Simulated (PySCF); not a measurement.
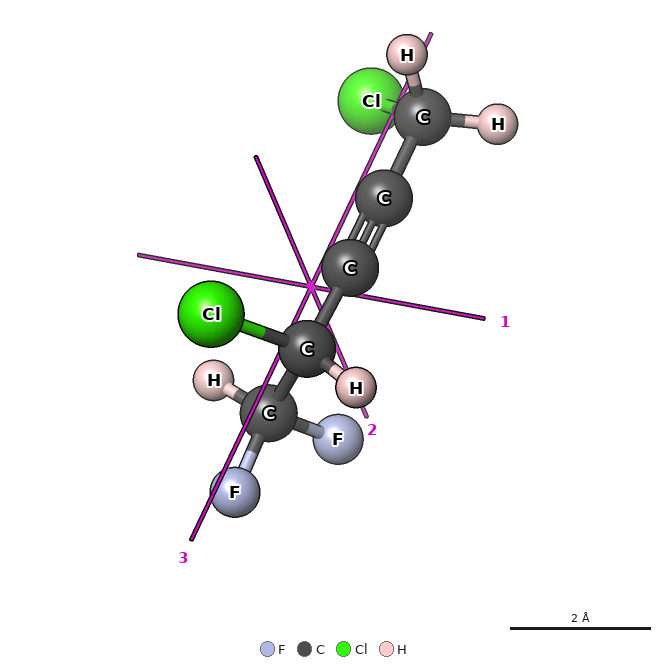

The three principal axes of inertia are drawn and numbered. Distant atoms are faded towards the background colour. The geometry was computed by an optimisation with GFN2-xTB. No frequency run is at hand to confirm it as a minimum. Masses are those of the most abundant isotopes; constants are for the rigid equilibrium geometry.

> Which line is the a axis (least moment of inertia), which b and which c?

a is line 3, b is line 2, c is line 1; the moments are 288, 996, 1182 u Å².

> What kind of rotor is it, and what are its rotational constants in MHz?

An asymmetric top (C1): A = 1753, B = 507, C = 427 MHz. Ray's parameter κ is −0.88, close to the prolate limit.

Time and hardware: the TDDFT wB97X-D/def2-SVPD run behind this (13 atoms in its input) took 53 s of wall time on one thread (processor not recorded).
